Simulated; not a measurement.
# CH5ClSSi: vertical energies of changing the electron count, by script

What does it cost to change the electron count of CH5ClSSi? Wanted for CH5ClSSi: vertical energies of changing the electron count. SMILES: S[SiH2]CCl.

All numbers are computed with an electronic-structure code through its Python package. Level of theory: B3LYP+D3(BJ)/def2-SVPD.

**1. Starting point**

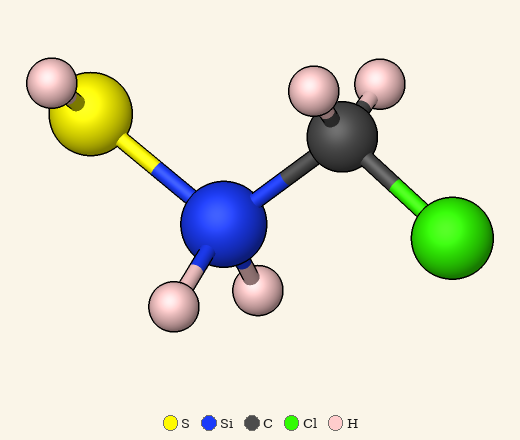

The structure that the script starts from, seen from a chosen angle (sulfur yellow, silicon blue, carbon dark grey, chlorine green, hydrogen pink).

No structure file is read: the coordinates are typed or built in the script.

**2. Script**

ip_ch5clssi.py reads:

```python
"""Vertical ionisation energy and electron affinity of CH5ClSSi."""

import dft as az

params = {
    "basis": "def2-SVPD",
    "functional": "B3LYP",
    "vdw": "d3bj",
}


def total_energy(molecule, charge=0, unpaired=0):
    calc = (
        molecule.calculation()
        .basis(gaussian=params["basis"])
        .functional(params["functional"], dispersion=params["vdw"])
    )
    if charge:
        calc = calc.charge(charge)
    if unpaired:
        calc = calc.spin("collinear", total=unpaired)
    report = calc.run().report
    if report["published_state_doubts"]:
        print("  doubts:", report["published_state_doubts"])
    return report["free_energy_ev"]

GEOMETRY = """
S    -0.90960    1.98920   -0.39880
Si    0.29760    0.53210    0.48190
C    -0.26690   -1.12590   -0.10970
Cl    0.91250   -2.36510    0.57850
H    -0.45330    1.93650   -1.66700
H     0.18740    0.68820    1.95620
H     1.72000    0.84660    0.06900
H    -0.15000   -1.20010   -1.19150
H    -1.24930   -1.34770    0.26430
"""


def main() -> None:
    geometry = az.Crystal.molecule()
    for line in GEOMETRY.strip().splitlines():
        symbol, *xyz = line.split()
        geometry = geometry.atom(symbol, [float(v) for v in xyz])

    # delta-SCF style differences, no relaxation
    parent = total_energy(geometry, 0, 0)
    cation = total_energy(geometry, 1, 1)
    print(f"E(N)   = {parent:.5f} eV")
    print(f"E(N-1) = {cation:.5f} eV  (1 unpaired)")
    print(f"vertical ionisation energy {cation - parent:.3f} eV")
    anion = total_energy(geometry, -1, 1)
    print(f"E(N+1) = {anion:.5f} eV  (1 unpaired)")
    print(f"vertical electron affinity {parent - anion:.3f} eV" + ("" if anion < parent else " (unbound in this basis)"))
    print(f"fundamental gap IP - EA = {cation + anion - 2 * parent:.3f} eV")


if __name__ == "__main__":
    main()
```

**3. What the engine is handed**

The package turns the script's settings into the engine's input (first run):

```yaml
crystal:
  periodic: [false, false, false]
  atoms:
    - { symbol: S, position_ang: [-0.9096, 1.9892, -0.3988] }
    - { symbol: Si, position_ang: [0.2976, 0.5321, 0.4819] }
    - { symbol: C, position_ang: [-0.2669, -1.1259, -0.1097] }
    - { symbol: Cl, position_ang: [0.9125, -2.3651, 0.5785] }
    - { symbol: H, position_ang: [-0.4533, 1.9365, -1.667] }
    - { symbol: H, position_ang: [0.1874, 0.6882, 1.9562] }
    - { symbol: H, position_ang: [1.72, 0.8466, 0.069] }
    - { symbol: H, position_ang: [-0.15, -1.2001, -1.1915] }
    - { symbol: H, position_ang: [-1.2493, -1.3477, 0.2643] }
basis:
  gaussian:
    orbitals: def2-SVPD
hamiltonian:
  xc: b3lyp
  dispersion: d3bj
```

**4. Launch**

Run with:

```console
$ python ip_ch5clssi.py
```

The log of the run:

```text
E(N)   = -32346.57212 eV
E(N-1) = -32336.94586 eV  (1 unpaired)
vertical ionisation energy 9.626 eV
E(N+1) = -32345.82134 eV  (1 unpaired)
vertical electron affinity -0.751 eV (unbound in this basis)
fundamental gap IP - EA = 10.377 eV
```

Wall time 56 s (1 thread of Arm Neoverse V2, shared host); peak memory 0.61 GiB.

**5. Inputs of later runs**

The engine's inputs for the other runs:

Run 2, against run 1:

```diff
@@ -18,0 +19,4 @@
+magnetization:
+  spin_polarized: true
+  initial_magnetization: 1.0
+total_charge: 1.0
```

Run 3, against run 1:

```diff
@@ -18,0 +19,4 @@
+magnetization:
+  spin_polarized: true
+  initial_magnetization: 1.0
+total_charge: -1.0
```

**6. The engine's runs**

One row for each of the 3 runs:

| run | system | unpaired or total moment | energy (eV) | <S²> | SCF cycles | CPU time (s) |
| --- | --- | --- | --- | --- | --- | --- |
| 1 | CH5ClSSi | not set | -32346.5721 | 0.00 | 15 | 5.3 |
| 2 | CH5ClSSi, charge +1 | 1 | -32336.9459 | 0.76 | 44 | 21 |
| 3 | CH5ClSSi, charge -1 | 1 | -32345.8213 | 0.75 | 54 | 29 |

Totals carry meaning only in balanced differences at one level of theory.

**7. Outcome**

```
                  quantity      value
vertical ionisation energy   9.626 eV
vertical electron affinity  -0.751 eV
             runs compared          3
```

**Reading.** The ionisation energy is a difference of two total energies at the neutral geometry. The added electron isn't bound in this basis, so the negative affinity reflects the basis as much as the molecule. At this unrelaxed geometry removing an electron costs 9.63 eV and an added one is unbound in this basis (by 0.75 eV). What to keep in mind:
- The geometry is a force-field or estimated start, not a minimum of this method, and the basis set is short of its limit. All parts are taken at fixed geometry, without zero-point energy. At an unrelaxed start these energies can be a whole eV from those at the minimum, and a small affinity can change sign.
- b3lyp holds the VWN-RPA fit, as in Gaussian; the form of ORCA and Turbomole is b3lyp5.
- A negative electron affinity means that the anion is unbound here; its size hangs on the basis and tends to about zero as the basis grows, and so does its part in any gap built on it.
